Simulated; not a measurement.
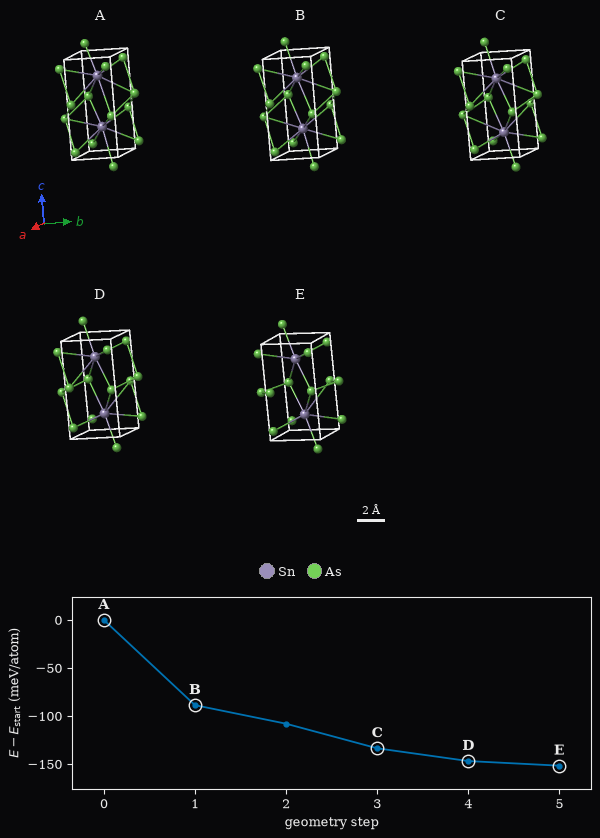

Frames of a relaxation of a crystal of SnAs2 (a generated structure, set up in P1) (coarse preliminary run), marked on the history of the run. The picture is a ball-and-stick view of the cell of the calculation, seen slightly off an axis.

Method: DFT PBE, scalar-relativistic, plane waves, PAW.

Input file:
```yaml
crystal:
  lattice:
    - [-2.5575213565, -1.5415999887, -2.8432616323]
    - [-0.0169912375, 3.0101095631, -2.7886775658]
    - [5.1454538267, -3.1399974242, -5.6843276304]
  atoms:
    - { symbol: Sn, position: [0.4739920662, 0.4916964652, 0.781878874] }
    - { symbol: Sn, position: [0.4467516279, 0.4945261795, 0.2701192514] }
    - { symbol: As, position: [0.1980894473, 0.1553799801, 0.5619235712] }
    - { symbol: As, position: [0.1686896709, 0.1545232475, 0.0850018963] }
    - { symbol: As, position: [0.8747847399, 0.8392092831, 0.8997630723] }
    - { symbol: As, position: [0.8376924478, 0.8646648447, 0.4013133348] }
basis:
  ecutwfc: 420
kpoints:
  mp_grid: { grid: [6, 6, 4] }
hamiltonian:
  xc: pbe
scf:
  occupations: { method: gaussian, width: 0.2 }
  lower_state_search: "off"
output:
  forces: true
  stress: true
  eigenvalues: true
relax:
  adjacent_minimum: "off"
  f_tol: 0.025
  max_steps: 60
  cell: { stress_tol: 0.25 }
```

Command:
```bash
dft run input.yaml --threads 1 --pin off --max-ram 2560MiB --backend cpu --events-out ev --progress --plain --runs-dir out
```

Describe the path.

Answer. The run was cut off at its time limit before the relaxation converged, so the last structure is only a point on the way. After 5 geometry steps the energy has fallen by 152 meV per atom. The largest force component goes from 1.5 to 0.3 eV/Å. Pressure: 4.65 GPa at the start and −0.06 GPa at the end. The atom that moves furthest relative to the cell is As6 (0.65 Å along [−2 −1 2]). By element the largest moves are As 0.65 Å, Sn 0.62 Å. Cell: a 4.123 → 4.240 Å (+2.8 %), b 4.103 → 4.361 Å (+6.3 %), c 8.285 → 7.918 Å (−4.4 %), α 79.3° → 83.0°, β 76.7° → 78.8°, γ 78.6° → 81.2°. Volume +6.8 %. Among the contacts that change: Sn2–As6 2.766 → 3.652 Å, Sn2–As6 (another image) 2.929 → 3.695 Å, Sn1–As3 3.150 → 3.704 Å, As4–As5 3.103 → 3.646 Å. Bond angles that change, for instance: Sn2–As6–As3 172.7° → 140.9°, As4–Sn2–As4 114.3° → 145.6°, Sn2–As4–Sn2 114.3° → 145.6°. The space group stays P1 (No. 1). Cost: 8.6 min on 1 thread of Arm Neoverse V1, on a shared host, peak memory 0.61 GiB. From step 0 to 1: Sn atoms move most (0.20 Å), volume +5.8 %, energy −88.6 meV per atom. From step 1 to 3: Sn2 moves most (0.26 Å), volume −1.8 %, energy −44.9 meV per atom. From step 3 to 4: As6 moves most (0.19 Å), volume +0.4 %, energy −13.3 meV per atom. From step 4 to 5: Sn1 moves most (0.20 Å), volume +2.3 %, energy −4.8 meV per atom.

```csv
step,"E − E(0), meV/atom","largest force component, eV/Å","pressure, GPa","volume, Å³/atom"
0,0.00,1.5036,4.65,22.052
1,-88.58,0.4137,-1.23,23.327
2,-107.89,0.3418,-0.45,23.053
3,-133.48,0.3804,0.32,22.916
4,-146.75,0.2181,0.76,23.018
5,-151.55,0.3034,-0.06,23.544
```
